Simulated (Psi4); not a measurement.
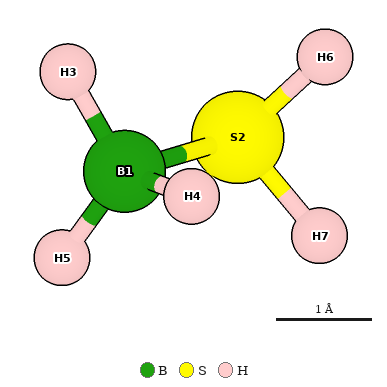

*The structure as given in the input (ball-and-stick view, seen at a tilt; atoms are numbered from 1 in the order of the input).*

Bond lengths as drawn: B–H 1.20 to 1.21 Å, B–S 1.98 Å and H–S 1.35 Å.

## BH₅S: excited-state calculation

- system: BH₅S
- method: TDA (BHLYP)/def2-TZVPD, RKS (Psi4 1.11)

The geometry comes from this level: PBE0-D4/def2-TZVP.

## What the program printed
```
Psi4 1.11 release

   => Loading Basis Set <=

    Name: DEF2-TZVPD
    Role: ORBITAL
    Keyword: BASIS

         ---------------------------------------------------------
                                   SCF
                              RKS Reference
                        1 Threads,   1525 MiB Core
         ---------------------------------------------------------

  ==> Geometry <==

    Molecular point group: c1
    Full point group: C1

    Geometry (in Angstrom), charge = 0, multiplicity = 1:

       Center              X                  Y                   Z               Mass
    ------------   -----------------  -----------------  -----------------  -----------------
         B           -0.784059872657    -0.994325181625    -0.585879603839    11.009305360000
         S            0.310140127343     0.444774818375     0.209320396161    31.972071174400
         H           -1.881659872657    -0.496425181625    -0.513079603839     1.007825032230
         H           -0.602859872657    -1.980425181625     0.078120396161     1.007825032230
         H           -0.333859872657    -1.014925181625    -1.706079603839     1.007825032230
         H            0.027540127343     0.370974818375     1.523320396161     1.007825032230
         H            1.516940127343    -0.127325181625     0.377320396161     1.007825032230

  Running in c1 symmetry.

  Rotational constants: A =      2.24717  B =      0.36874  C =      0.36533 [cm^-1]
  Rotational constants: A =  67368.48668  B =  11054.67739  C =  10952.24697 [MHz]
  Nuclear repulsion =   54.745215361580158

  Charge       = 0
  Multiplicity = 1
  Electrons    = 26
  Nalpha       = 13
  Nbeta        = 13

  ==> Algorithm <==

  SCF Algorithm Type is DF.
  DIIS enabled.
  MOM disabled.
  Fractional occupation disabled.
  Guess Type is SAD.
  Energy threshold   = 1.00e-06
  Density threshold  = 1.00e-06
  Integral threshold = 1.00e-12

  ==> Primary Basis <==

  Basis Set: DEF2-TZVPD
    Blend: DEF2-TZVPD
    Number of shells: 54
    Number of basis functions: 128
    Number of Cartesian functions: 140
    Spherical Harmonics?: true
    Max angular momentum: 3

  ==> DFT Potential <==

   => LibXC <=

    Version 7.1.2

   => Composite Functional: BHANDHLYP <=

    BHandHLYP Hyb-GGA Exchange-Correlation Functional

    Defined through Gaussian implementation.

    Deriv               =              1
    GGA                 =           TRUE
    Meta                =          FALSE

    Exchange Hybrid     =           TRUE
    MP2 Hybrid          =          FALSE

   => Exchange Functionals <=

    0.5000         Becke 88

   => Exact (HF) Exchange <=

    0.5000               HF

   => Correlation Functionals <=

    1.0000   Lee, Yang & Parr

   => LibXC Density Thresholds  <==

    XC_HYB_GGA_XC_BHANDHLYP:  1.00E-15

   => Molecular Quadrature <=

    Radial Scheme          =       TREUTLER
    Pruning Scheme         =           NONE
    Nuclear Scheme         =       TREUTLER

    Blocking Scheme        =         OCTREE
    BS radius alpha        =              1
    Pruning alpha          =              1
    Radial Points          =             99
    Spherical Points       =            590
    Total Points           =         393148
    Total Blocks           =           2853
    Max Points             =            256
    Max Functions          =            127
    Weights Tolerance      =       1.00E-15

   => Loading Basis Set <=

    Name: DEF2-UNIVERSAL-JKFIT
    Role: JKFIT
    Keyword: DF_BASIS_SCF

  ==> Integral Setup <==

  DFHelper Memory: AOs need 0.040 GiB; user supplied 0.040 GiB.
  SCF_SUBTYPE=INCORE selected. In-core MEM_DF algorithm will be used.
  Using in-core AOs.

  ==> MemDFJK: Density-Fitted J/K Matrices <==

    J tasked:                   Yes
    K tasked:                   Yes
    wK tasked:                   No
    Memory [MiB]:                40
    Algorithm:                 Core
    Schwarz Cutoff:           1E-12
    Mask sparsity (%):       0.0610
    Fitting Condition:        1E-10

   => Auxiliary Basis Set <=

  Basis Set: DEF2-UNIVERSAL-JKFIT
    Blend: DEF2-UNIVERSAL-JKFIT
    Number of shells: 93
    Number of basis functions: 293
    Number of Cartesian functions: 344
    Spherical Harmonics?: true
    Max angular momentum: 4

  Cached 50.0% of DFT collocation blocks in 0.652 [GiB].

  Minimum eigenvalue in the overlap matrix is 1.3879107728E-04.
  Reciprocal condition number of the overlap matrix is 1.4658514744E-05.
    Using symmetric orthogonalization.

  ==> Pre-Iterations <==

  SCF Guess: Superposition of Atomic Densities via on-the-fly atomic UHF (no occupation information).

   -------------------------
    Irrep   Nso     Nmo
   -------------------------
     A        128     128
   -------------------------
    Total     128     128
   -------------------------

  ==> Iterations <==

                           Total Energy        Delta E     RMS |[F,P]|

   @DF-RKS iter SAD:  -425.62666428860410   -4.25627e+02   0.00000e+00
   @DF-RKS iter   1:  -425.87590540025576   -2.49241e-01   3.83652e-03 DIIS/ADIIS
   @DF-RKS iter   2:  -425.94675063335950   -7.08452e-02   2.56179e-03 DIIS/ADIIS
   @DF-RKS iter   3:  -426.01820756876032   -7.14569e-02   2.93234e-04 DIIS/ADIIS
   @DF-RKS iter   4:  -426.01898798521881   -7.80416e-04   5.41954e-05 DIIS
   @DF-RKS iter   5:  -426.01902916748367   -4.11823e-05   7.80909e-06 DIIS
   @DF-RKS iter   6:  -426.01903000018979   -8.32706e-07   2.69235e-06 DIIS
   @DF-RKS iter   7:  -426.01903006488368   -6.46939e-08   5.86318e-07 DIIS
  Energy and wave function converged.

  ==> Post-Iterations <==

   Electrons on quadrature grid:
      Ntotal   =   25.9999996340 ; deviation = -3.660e-07

    Orbital Energies [Eh]
    ---------------------

    Doubly Occupied:

       1A    -90.119739     2A     -8.401725     3A     -7.027560
       4A     -6.258602     5A     -6.256838     6A     -6.253361
       7A     -0.910150     8A     -0.595189     9A     -0.559690
      10A     -0.474343    11A     -0.385925    12A     -0.365559
      13A     -0.355100

    Virtual:

      14A     -0.005651    15A      0.018763    16A      0.028497
      17A      0.038411    18A      0.039488    19A      0.061332
      20A      0.090075    21A      0.102703    22A      0.114483
      23A      0.132063    24A      0.133024    25A      0.143638
      26A      0.165959    27A      0.167480    28A      0.169881
      29A      0.189218    30A      0.189440    31A      0.194079
      32A      0.221444    33A      0.230598    34A      0.254656
      35A      0.266719    36A      0.272242    37A      0.276305
      38A      0.281459    39A      0.306918    40A      0.308369
      41A      0.325494    42A      0.333989    43A      0.350784
      44A      0.356761    45A      0.357489    46A      0.399660
      47A      0.408044    48A      0.442845    49A      0.447371
      50A      0.449465    51A      0.471314    52A      0.472753
      53A      0.484885    54A      0.500551    55A      0.510906
      56A      0.532101    57A      0.551301    58A      0.569335
      59A      0.641123    60A      0.649351    61A      0.657929
      62A      0.695245    63A      0.708402    64A      0.715863
      65A      0.785066    66A      0.801772    67A      0.813144
      68A      0.848903    69A      0.895072    70A      0.939365
      71A      0.983384    72A      1.065700    73A      1.195710
      74A      1.300036    75A      1.305629    76A      1.418766
      77A      1.441209    78A      1.522132    79A      1.545196
      80A      1.558682    81A      1.581943    82A      1.587183
      83A      1.634216    84A      1.664800    85A      1.705792
      86A      1.731375    87A      1.822847    88A      1.824837
      89A      1.883968    90A      1.887315    91A      1.901336
      92A      1.937577    93A      2.015876    94A      2.027348
      95A      2.062683    96A      2.063852    97A      2.092928
      98A      2.116392    99A      2.141794   100A      2.171849
     101A      2.203930   102A      2.311611   103A      2.355838
     104A      2.358068   105A      2.362100   106A      2.455525
     107A      2.520275   108A      2.533986   109A      2.678974
     110A      2.700963   111A      2.720292   112A      2.868318
     113A      2.891283   114A      2.955120   115A      3.013492
     116A      3.064755   117A      3.196434   118A      3.252513
     119A      3.283113   120A      3.334129   121A      3.348063
     122A      3.385483   123A      3.609153   124A      9.248005
     125A      9.296059   126A      9.538562   127A     15.007409
     128A     19.711466

    Final Occupation by Irrep:
              A
    DOCC [    13 ]
    NA   [    13 ]
    NB   [    13 ]

  @DF-RKS Final Energy:  -426.01903006488368

   => Energetics <=

    Nuclear Repulsion Energy =             54.7452153615801578
    One-Electron Energy =                -693.9789133839219630
    Two-Electron Energy =                 229.4653708961997154
    DFT Exchange-Correlation Energy =     -16.2507029387415152
    Empirical Dispersion Energy =           0.0000000000000000
    VV10 Nonlocal Energy =                  0.0000000000000000
    Total Energy =                       -426.0190300648836796

Computation Completed

Properties will be evaluated at   0.000000,   0.000000,   0.000000 [a0]

Properties computed using the SCF density matrix

 Multipole Moments:

 ------------------------------------------------------------------------------------
     Multipole            Electronic (a.u.)      Nuclear  (a.u.)        Total (a.u.)
 ------------------------------------------------------------------------------------

 L = 1.  Multiply by 2.5417464519 to convert [e a0] to [Debye]
 Dipole X            :          1.3893386           -0.4383346            0.9510040
 Dipole Y            :          2.8225489           -2.0850382            0.7375106
 Dipole Z            :          0.5755021            0.3388852            0.9143873
 Magnitude           :                                                    1.5114346

 ------------------------------------------------------------------------------------

	total time  =         16 seconds =       0.27 minutes

******************************************************************************************
**********                               WARNING                                **********
**********       The names of excited state variables changed between 1.5       **********
**********     and 1.6. For a quick solution, remove the symmetry specifier     **********
**********   from the variable name. For full details, see 'Notes on Psivars'   **********
**********                        in the documentation.                         **********
******************************************************************************************

         ---------------------------------------------------------
                         TDSCF excitation energies
         ---------------------------------------------------------

  ==> Options <==

     Residual threshold  : 1.0000e-04
     Initial guess       : denominators
     Reference           : RHF
     Solver type         : TDA (Davidson)

  ==> Requested Excitations <==

      4 singlet states with A symmetry

  ==> Seeking the lowest 4 singlet states with A symmetry

                         Generalized Davidson Solver

  ==> Options <==

    Max number of iterations        = 60
    Eigenvector tolerance           = 1.0000e-04
    Max number of expansion vectors = 800

  => Iterations <=
                           Max[D[value]]     Max[|R|]   # vectors
  DavidsonSolver iter   1:   2.93574e-01  5.55417e-02     16
  DavidsonSolver iter   2:   6.03466e-03  2.18073e-02     20
  DavidsonSolver iter   3:   7.17095e-04  7.80143e-03     24
  DavidsonSolver iter   4:   1.40374e-04  4.91567e-03     28
  DavidsonSolver iter   5:   4.61520e-05  2.93328e-03     32
  DavidsonSolver iter   6:   2.11440e-05  1.76803e-03     36
  DavidsonSolver iter   7:   4.74243e-06  9.28028e-04     38
  DavidsonSolver iter   8:   6.26045e-07  4.06814e-04     39
  DavidsonSolver iter   9:   5.26223e-08  1.08132e-04     40
  DavidsonSolver iter  10:   3.99053e-09  6.77360e-05     41      Converged

******************************************************************************************
**********                               WARNING                                **********
**********  Length-gauge rotatory strengths are **NOT** gauge-origin invariant  **********
******************************************************************************************

                                    Excitation Energy         Total Energy        Oscillator Strength             Rotatory Strength
     #   Sym: GS->ES (Trans)        au              eV              au          au (length)    au (velocity)    au (length)    au (velocity)
    ---- -------------------- --------------- --------------- --------------- --------------- --------------- --------------- ---------------
     1        A->A (1 A)       0.25962         7.06464        -425.75941       0.0035          0.0000         -0.0001          0.0000
     2        A->A (1 A)       0.26234         7.13870        -425.75669       0.0003          0.0032          0.0001          0.0000
     3        A->A (1 A)       0.28105         7.64783        -425.73798       0.0040          0.0040          0.0002          0.0002
     4        A->A (1 A)       0.28825         7.84371        -425.73078       0.0078          0.0118         -0.0006         -0.0001

Contributing excitations
Only contributions with abs(coeff) > 1.00e-01 will be printed:

Excited State    1 (1 A):   0.25962 au   175.50 nm f = 0.0035
  Sums of squares: Xssq =  1.000000e+00
     11a  ->  15a    -0.587486 (34.514%)
     11a  ->  17a     0.165942 ( 2.754%)
     13a  ->  15a    -0.739369 (54.667%)
     13a  ->  17a     0.193915 ( 3.760%)

Excited State    2 (1 A):   0.26234 au   173.68 nm f = 0.0003
  Sums of squares: Xssq =  1.000000e+00
     11a  ->  14a    -0.241911 ( 5.852%)
     13a  ->  14a    -0.922249 (85.054%)
     13a  ->  16a    -0.186719 ( 3.486%)
     13a  ->  19a     0.170718 ( 2.914%)

Excited State    3 (1 A):   0.28105 au   162.12 nm f = 0.0040
  Sums of squares: Xssq =  1.000000e+00
     12a  ->  14a     0.945717 (89.438%)
     12a  ->  16a     0.234612 ( 5.504%)
     12a  ->  19a    -0.180378 ( 3.254%)

Excited State    4 (1 A):   0.28825 au   158.07 nm f = 0.0078
  Sums of squares: Xssq =  1.000000e+00
     11a  ->  14a    -0.712271 (50.733%)
     11a  ->  19a     0.153223 ( 2.348%)
     12a  ->  15a    -0.617288 (38.104%)
     12a  ->  17a     0.132612 ( 1.759%)
     13a  ->  14a     0.186117 ( 3.464%)

******************************************************************************************
**********                               WARNING                                **********
**********       The names of excited state variables changed between 1.5       **********
**********     and 1.6. For a quick solution, remove the symmetry specifier     **********
**********   from the variable name. For full details, see 'Notes on Psivars'   **********
**********                        in the documentation.                         **********
******************************************************************************************

    Psi4 run time: 0:01:17.12
```

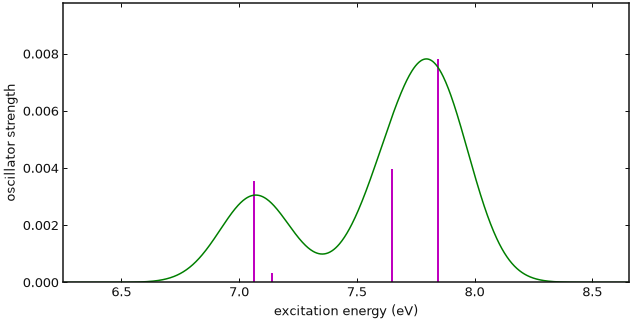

*Computed excitations as sticks (degenerate states added up, dark ones marked on the axis), with a Gaussian envelope of 0.35 eV full width at half maximum, scaled to the tallest.*

Of the 4 states the lowest lies at 7.06 eV (f = 0.004); the strongest line is at 7.84 eV, or 158 nm (f = 0.008).

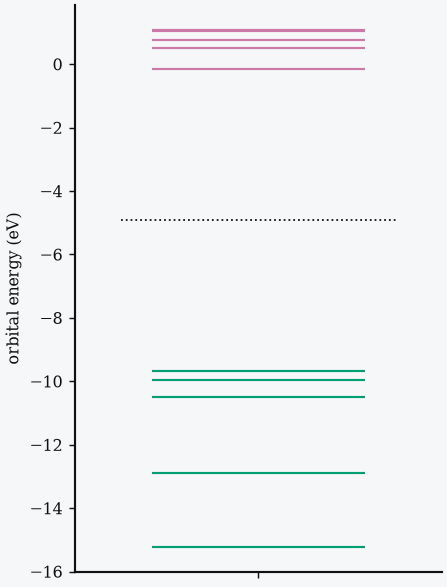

*Orbital energies near the frontier; the dotted line parts filled from empty levels, and levels within 0.02 eV of each other stand side by side.*

Highest filled −9.66 eV, lowest empty −0.15 eV, 9.51 eV apart.

The run was set up as follows.

## Input (job.dat)
```python
memory 1.6 GB

molecule mol {
  0 1
  B     -0.525600    -0.461500    -0.504300
  S      0.568600     0.977600     0.290900
  H     -1.623200     0.036400    -0.431500
  H     -0.344400    -1.447600     0.159700
  H     -0.075400    -0.482100    -1.624500
  H      0.286000     0.903800     1.604900
  H      1.775400     0.405500     0.458900
  symmetry c1
}

set basis def2-TZVPD
set reference rks
set puream true
set scf_type df
set dft_radial_points 99
set dft_spherical_points 590
set df_basis_scf def2-universal-jkfit
set save_jk true

from psi4.driver.procrouting.response.scf_response import tdscf_excitations
e_tot, wfn = energy('bhhlyp', return_wfn=True)
states = tdscf_excitations(wfn, states=4, tda=True)
```

Launched with:
```bash
psi4 -n 1 job.dat job.out
```

## Summary

```json
{"quantity": "outcome", "value": "converged"}
{"quantity": "total energy", "value": "−426.019030 hartree"}
{"quantity": "basis functions", "value": "128"}
{"quantity": "HOMO", "value": "−9.66 eV"}
{"quantity": "LUMO", "value": "−0.15 eV"}
{"quantity": "dipole moment", "value": "3.84 D"}
{"quantity": "lowest excitation", "value": "7.06 eV"}
{"quantity": "hardware", "value": "1 thread of Intel Xeon (Sapphire Rapids), 16 GiB of memory available, shared host"}
{"quantity": "wall time", "value": "79 s"}
{"quantity": "peak memory", "value": "0.94 GiB"}
```
